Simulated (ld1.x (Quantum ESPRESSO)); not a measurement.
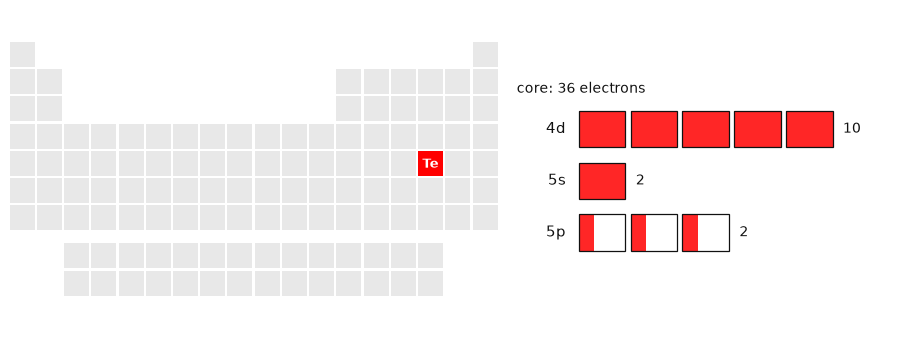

Left, the place of tellurium in the periodic table; right, the valence shells of the reference configuration: a box for each of the 2l + 1 orbitals, shaded by the share of the shell that is filled, with the electron count at the right.

# Te: pseudopotential generation (part 1 of 2)

Tellurium (Te, Z = 52), core [Kr], reference valence 4d10 5s2 5p2 (an ion of charge +2), valence charge 16. Computed at this level: TM potential, PBE, scalar-relativistic, made with ld1.x (Quantum ESPRESSO) 7.5.

**Summary**

- outcome: generated, with a ghost state
- cutoffs needed: 140 Ry and 200 Ry (the cutoffs, on a coarse ladder, from which the occupation-weighted sum of valence levels, in a spherical-Bessel basis at the reference potential, stays within 10 and 1 mRy of its value at 400 Ry); ghost states and empty shells don't enter this sum
- ghost test: ghost states below the valence levels: s at -279.2 eV, p at -71.6 eV (spherical-Bessel basis up to 400 Ry, 20 bohr box)
- largest excitation error: -267 meV (all-electron minus pseudo) for 4d9 5s2 5p4, out of 7 test configurations
- range over which the phases arctan(r u′/u) at the test radius agree within 0.05 rad (a looser test near the poles than one of phase shifts): s: up to about 1.2 Ry; p: from about -4.6 Ry upwards; d: over the whole range computed
- hardware: 1 CPU thread, shared host
- wall time: 1.9 s

**Remarks**

The potential has a bound ghost state, so it can't be used as it stands. The scattering phases part by more than π/2 and stay apart in s from about 3.3 Ry: a level there is either far displaced or one that only the pseudo-atom has.

**Input**
```
 &input
   title='Te', zed=52., rel=1, dft='PBE', iswitch=3,
   config='[Kr] 4d10 5s2 5p2',
   nld=3, rlderiv=2.05, eminld=-6.0, emaxld=5.0, deld=0.02
 /
 &inputp
   pseudotype=2, tm=.true., lloc=2,
   nlcc=.true., new_core_ps=.true., rcore=0.60,
   file_pseudopw='Te.UPF', file_wfcaegen='ae.wfc', file_wfcncgen='nc.wfc', file_beta='beta', file_chi='chi'
 /
3
5S  1  0   2.00   0.00  1.90  1.90  0.0
5P  2  1   2.00   0.00  1.45  1.45  0.0
4D  3  2  10.00   0.00  0.90  0.90  0.0
 &test
   configts(1)='4d10 5s2 5p2'
 /
```

**Input of the test run**
```
 &input
   title='Te', zed=52., rel=1, dft='PBE', iswitch=2,
   config='[Kr] 4d10 5s2 5p2'
 /
 &test
   file_pseudo='Te.UPF', nconf=8,
   configts(1)='4d10 5s2 5p2',
   configts(2)='4d10 5s2 5p4',
   configts(3)='4d10 5s2 5p3',
   configts(4)='4d10 5s2 5p1',
   configts(5)='4d9 5s2 5p4',
   configts(6)='4d10 5s1 5p5',
   configts(7)='4d10 5s2 5p3.5',
   configts(8)='4d10 5s2 5p4.3'
 /
```

Command:
```bash
ld1.x < Te.in > Te.out
```

**Log**
```
     Program LD1 v.7.5
     --------------------------- All-electron run ----------------------------

     Te
     scalar relativistic calculation

     atomic number is 52.00
     dft =PBE   lsd =0 sic =0 latt =0  beta=0.20 tr2=1.0E-14
     Exchange-correlation= PBE
                           (   1   4   3   4   0   0   0)
     mesh =1245 r(mesh) =  99.36066 a.u. xmin = -7.00 dx = 0.01250
     1 Ry =  13.60569312 eV, c = 137.03599908

     n l     nl                  e(Ry)          e(Ha)          e(eV)
     1 0     1S 1( 2.00)     -2326.1613     -1163.0807    -31649.0370
     2 0     2S 1( 2.00)      -357.9346      -178.9673     -4869.9480
     2 1     2P 1( 6.00)      -321.4546      -160.7273     -4373.6131
     3 0     3S 1( 2.00)       -72.3804       -36.1902      -984.7850
     3 1     3P 1( 6.00)       -60.5232       -30.2616      -823.4601
     4 0     4S 1( 2.00)       -13.5102        -6.7551      -183.8157
     4 1     4P 1( 6.00)        -9.8358        -4.9179      -133.8230
     3 2     3D 1(10.00)       -42.5999       -21.3000      -579.6015
     4 2     4D 1(10.00)        -4.4825        -2.2412       -60.9875
     5 0     5S 1( 2.00)        -2.4044        -1.2022       -32.7142
     5 1     5P 1( 2.00)        -1.6393        -0.8196       -22.3038

     final scf error:  5.1E-15 reached in  23 iterations

     Etot =  -13586.937253 Ry,   -6793.468626 Ha, -184859.698745 eV

     Ekin =   14236.208278 Ry,    7118.104139 Ha,  193693.481072 eV
     Encl =  -32797.213261 Ry,  -16398.606630 Ha, -446228.818913 eV
     Eh   =    5323.971031 Ry,    2661.985516 Ha,   72436.316047 eV
     Exc  =    -349.903302 Ry,    -174.951651 Ha,   -4760.676951 eV

     normalization and overlap integrals

     s(1S/1S) =  1.000000  <r> =   0.0278  <r2> =    0.0010  r(max) =   0.0178
     s(2S/2S) =  1.000000  <r> =   0.1198  <r2> =    0.0169  r(max) =   0.1014
     s(2P/2P) =  1.000000  <r> =   0.1048  <r2> =    0.0134  r(max) =   0.0810
     s(3S/3S) =  1.000000  <r> =   0.3221  <r2> =    0.1186  r(max) =   0.2934
     s(3P/3P) =  1.000000  <r> =   0.3202  <r2> =    0.1189  r(max) =   0.2861
     s(4S/4S) =  1.000000  <r> =   0.7645  <r2> =    0.6604  r(max) =   0.7038
     s(4P/4P) =  1.000000  <r> =   0.8207  <r2> =    0.7679  r(max) =   0.7399
     s(3D/3D) =  1.000000  <r> =   0.2968  <r2> =    0.1043  r(max) =   0.2372
     s(4D/4D) =  1.000000  <r> =   0.9680  <r2> =    1.0994  r(max) =   0.8076
     s(5S/5S) =  1.000000  <r> =   1.9754  <r2> =    4.3872  r(max) =   1.7529
     s(5P/5P) =  1.000000  <r> =   2.3422  <r2> =    6.1999  r(max) =   2.0365

     ------------------------ End of All-electron run ------------------------

     --------------------- Generating NC pseudopotential ---------------------

      Generating local pot.: lloc=2, matching radius rcloc =   0.9000

      Computing core charge for nlcc:

       r > 0.61 : true rho core
      Core charge pseudized with two Bessel functions
      Integrated core pseudo-charge :  14.32

      Wfc   5S  rcut= 1.913  Using Troullier-Martins method

      Wfc   5P  rcut= 1.453  Using Troullier-Martins method

     ------------------- End of pseudopotential generation -------------------

     --------------------------- All-electron run ----------------------------

     Te
     scalar relativistic calculation

     atomic number is 52.00
     dft =PBE   lsd =0 sic =0 latt =0  beta=0.20 tr2=1.0E-14
     Exchange-correlation= PBE
                           (   1   4   3   4   0   0   0)
     mesh =1245 r(mesh) =  99.36066 a.u. xmin = -7.00 dx = 0.01250
     1 Ry =  13.60569312 eV, c = 137.03599908

     n l     nl                  e(Ry)          e(Ha)          e(eV)
     1 0     1S 1( 2.00)     -2326.1613     -1163.0807    -31649.0370
     2 0     2S 1( 2.00)      -357.9346      -178.9673     -4869.9480
     2 1     2P 1( 6.00)      -321.4546      -160.7273     -4373.6131
     3 0     3S 1( 2.00)       -72.3804       -36.1902      -984.7850
     3 1     3P 1( 6.00)       -60.5232       -30.2616      -823.4601
     4 0     4S 1( 2.00)       -13.5102        -6.7551      -183.8157
     4 1     4P 1( 6.00)        -9.8358        -4.9179      -133.8230
     3 2     3D 1(10.00)       -42.5999       -21.3000      -579.6015
     4 2     4D 1(10.00)        -4.4825        -2.2412       -60.9875
     5 0     5S 1( 2.00)        -2.4044        -1.2022       -32.7142
     5 1     5P 1( 2.00)        -1.6393        -0.8196       -22.3038

     final scf error:  5.1E-15 reached in  23 iterations

     Etot =  -13586.937253 Ry,   -6793.468626 Ha, -184859.698745 eV

     Ekin =   14236.208278 Ry,    7118.104139 Ha,  193693.481072 eV
     Encl =  -32797.213261 Ry,  -16398.606630 Ha, -446228.818913 eV
     Eh   =    5323.971031 Ry,    2661.985516 Ha,   72436.316047 eV
     Exc  =    -349.903302 Ry,    -174.951651 Ha,   -4760.676951 eV

     normalization and overlap integrals

     s(1S/1S) =  1.000000  <r> =   0.0278  <r2> =    0.0010  r(max) =   0.0178
     s(2S/2S) =  1.000000  <r> =   0.1198  <r2> =    0.0169  r(max) =   0.1014
     s(2P/2P) =  1.000000  <r> =   0.1048  <r2> =    0.0134  r(max) =   0.0810
     s(3S/3S) =  1.000000  <r> =   0.3221  <r2> =    0.1186  r(max) =   0.2934
     s(3P/3P) =  1.000000  <r> =   0.3202  <r2> =    0.1189  r(max) =   0.2861
     s(4S/4S) =  1.000000  <r> =   0.7645  <r2> =    0.6604  r(max) =   0.7038
     s(4P/4P) =  1.000000  <r> =   0.8207  <r2> =    0.7679  r(max) =   0.7399
     s(3D/3D) =  1.000000  <r> =   0.2968  <r2> =    0.1043  r(max) =   0.2372
     s(4D/4D) =  1.000000  <r> =   0.9680  <r2> =    1.0994  r(max) =   0.8076
     s(5S/5S) =  1.000000  <r> =   1.9754  <r2> =    4.3872  r(max) =   1.7529
     s(5P/5P) =  1.000000  <r> =   2.3422  <r2> =    6.1999  r(max) =   2.0365

     ------------------------ End of All-electron run ------------------------

     Computing logarithmic derivative in   2.04936
     Computing logarithmic derivative in   2.04936
     Computing the partial wave expansion
     R is outside the sphere for l=    0 j= 0.00
     R is outside the sphere for l=    1 j= 0.00
       no projector for channel:   2

     ---------------------- Testing the pseudopotential ----------------------

     Te
     scalar relativistic calculation

     atomic number is 52.00   valence charge is 16.00
     dft =PBE   lsd =0 sic =0 latt =0  beta=0.20 tr2=1.0E-14
     mesh =1245 r(mesh) =  99.36066 xmin = -7.00 dx = 0.01250

     n l     nl             e AE (Ry)        e PS (Ry)    De AE-PS (Ry)
     3 2     4D   1(10.00)       -4.48250       -4.48248       -0.00002
     1 0     5S   1( 2.00)       -2.40445       -2.40446        0.00001
     2 1     5P   1( 2.00)       -1.63930       -1.63927       -0.00003

     eps = 1.8E-15  iter = 13

     Etot =  -13586.937253 Ry,   -6793.468626 Ha, -184859.698745 eV
     Etotps =  -227.561319 Ry,    -113.780659 Ha,   -3096.129469 eV

     Ekin =     130.336102 Ry,      65.168051 Ha,    1773.313001 eV
     Encl =    -437.773964 Ry,    -218.886982 Ha,   -5956.218205 eV
     Ehrt =     139.918080 Ry,      69.959040 Ha,    1903.682464 eV
     Ecxc =     -64.880436 Ry,     -32.440218 Ha,    -882.743304 eV
     (Ecc =     -37.911783 Ry,     -18.955891 Ha,    -515.816080 eV)
     Epseu=       4.838899 Ry,       2.419450 Ha,      65.836575 eV

     ---------------------- End of pseudopotential test ----------------------
```

**Output of the test run (extracts)**
```
     ---------------------- Testing the pseudopotential ----------------------

     Te
     scalar relativistic calculation

     atomic number is 52.00   valence charge is 16.00
     dft =PBE   lsd =0 sic =0 latt =0  beta=0.20 tr2=1.0E-14
     mesh =1245 r(mesh) =  99.36066 xmin = -7.00 dx = 0.01250

     n l     nl             e AE (Ry)        e PS (Ry)    De AE-PS (Ry)
     3 2     4D   1(10.00)       -4.48250       -4.48248       -0.00002
     1 0     5S   1( 2.00)       -2.40445       -2.40446        0.00001
     2 1     5P   1( 2.00)       -1.63930       -1.63927       -0.00003

     eps = 1.8E-15  iter = 13

     Etot =  -13586.937253 Ry,   -6793.468626 Ha, -184859.698745 eV
     Etotps =  -227.561319 Ry,    -113.780659 Ha,   -3096.129469 eV

     Ekin =     130.336102 Ry,      65.168051 Ha,    1773.313001 eV
     Encl =    -437.773964 Ry,    -218.886982 Ha,   -5956.218205 eV
     Ehrt =     139.918080 Ry,      69.959040 Ha,    1903.682464 eV
     Ecxc =     -64.880436 Ry,     -32.440218 Ha,    -882.743304 eV
     (Ecc =     -37.911783 Ry,     -18.955891 Ha,    -515.816080 eV)
     Epseu=       4.838899 Ry,       2.419450 Ha,      65.836575 eV

     ---------------------- End of pseudopotential test ----------------------

     ---------------------- Testing the pseudopotential ----------------------

     Te
     scalar relativistic calculation

     atomic number is 52.00   valence charge is 16.00
     dft =PBE   lsd =0 sic =0 latt =0  beta=0.20 tr2=1.0E-14
     mesh =1245 r(mesh) =  99.36066 xmin = -7.00 dx = 0.01250

     n l     nl             e AE (Ry)        e PS (Ry)    De AE-PS (Ry)
     3 2     4D   1(10.00)       -3.06146       -3.05315       -0.00831  !
     1 0     5S   1( 2.00)       -1.11044       -1.11027       -0.00016
     2 1     5P   1( 4.00)       -0.43754       -0.43641       -0.00114

     eps = 9.5E-15  iter = 12

     Etot =  -13588.969734 Ry,   -6794.484867 Ha, -184887.352059 eV
     Etotps =  -229.592916 Ry,    -114.796458 Ha,   -3123.770758 eV
     dEtot_ae =      -2.032481 Ry
     dEtot_ps =      -2.031597 Ry,   Delta E=      -0.000884 Ry

     Ekin =     131.425250 Ry,      65.712625 Ha,    1788.131615 eV
     Encl =    -461.161640 Ry,    -230.580820 Ha,   -6274.423760 eV
     Ehrt =     160.707779 Ry,      80.353889 Ha,    2186.540717 eV
     Ecxc =     -66.040759 Ry,     -33.020380 Ha,    -898.530304 eV
     (Ecc =     -37.911783 Ry,     -18.955891 Ha,    -515.816080 eV)
     Epseu=       5.476456 Ry,       2.738228 Ha,      74.510976 eV

     ---------------------- End of pseudopotential test ----------------------

     ---------------------- Testing the pseudopotential ----------------------

     Te
     scalar relativistic calculation

     atomic number is 52.00   valence charge is 16.00
     dft =PBE   lsd =0 sic =0 latt =0  beta=0.20 tr2=1.0E-14
     mesh =1245 r(mesh) =  99.36066 xmin = -7.00 dx = 0.01250

     n l     nl             e AE (Ry)        e PS (Ry)    De AE-PS (Ry)
     3 2     4D   1(10.00)       -3.72467       -3.72049       -0.00419
     1 0     5S   1( 2.00)       -1.72300       -1.72279       -0.00021
     2 1     5P   1( 3.00)       -1.00564       -1.00488       -0.00077

     eps = 1.2E-15  iter = 13

     Etot =  -13588.254684 Ry,   -6794.127342 Ha, -184877.623306 eV
     Etotps =  -228.878699 Ry,    -114.439349 Ha,   -3114.053340 eV
     dEtot_ae =      -1.317431 Ry
     dEtot_ps =      -1.317380 Ry,   Delta E=      -0.000051 Ry

     Ekin =     130.971154 Ry,      65.485577 Ha,    1781.953334 eV
     Encl =    -450.265753 Ry,    -225.132876 Ha,   -6126.177653 eV
     Ehrt =     150.665511 Ry,      75.332756 Ha,    2049.908712 eV
     Ecxc =     -65.499157 Ry,     -32.749579 Ha,    -891.161435 eV
     (Ecc =     -37.911783 Ry,     -18.955891 Ha,    -515.816080 eV)
     Epseu=       5.249545 Ry,       2.624773 Ha,      71.423702 eV

     ---------------------- End of pseudopotential test ----------------------

     ---------------------- Testing the pseudopotential ----------------------

     Te
     scalar relativistic calculation

     atomic number is 52.00   valence charge is 16.00
     dft =PBE   lsd =0 sic =0 latt =0  beta=0.20 tr2=1.0E-14
     mesh =1245 r(mesh) =  99.36066 xmin = -7.00 dx = 0.01250

     n l     nl             e AE (Ry)        e PS (Ry)    De AE-PS (Ry)
     3 2     4D   1(10.00)       -5.31680       -5.31862        0.00182
     1 0     5S   1( 2.00)       -3.13782       -3.13766       -0.00016
     2 1     5P   1( 1.00)       -2.32305       -2.32320        0.00015

     eps = 4.1E-15  iter = 12

     Etot =  -13584.960316 Ry,   -6792.480158 Ha, -184832.801151 eV
     Etotps =  -225.583695 Ry,    -112.791847 Ha,   -3069.222525 eV
     dEtot_ae =       1.976937 Ry
     dEtot_ps =       1.977624 Ry,   Delta E=      -0.000687 Ry

     Ekin =     129.567779 Ry,      64.783889 Ha,    1762.859438 eV
     Encl =    -424.043878 Ry,    -212.021939 Ha,   -5769.410875 eV
     Ehrt =     128.873882 Ry,      64.436941 Ha,    1753.418491 eV
     Ecxc =     -64.220218 Ry,     -32.110109 Ha,    -873.760585 eV
     (Ecc =     -37.911783 Ry,     -18.955891 Ha,    -515.816080 eV)
     Epseu=       4.238741 Ry,       2.119370 Ha,      57.671007 eV

     ---------------------- End of pseudopotential test ----------------------
```

(Continued in part 2.)
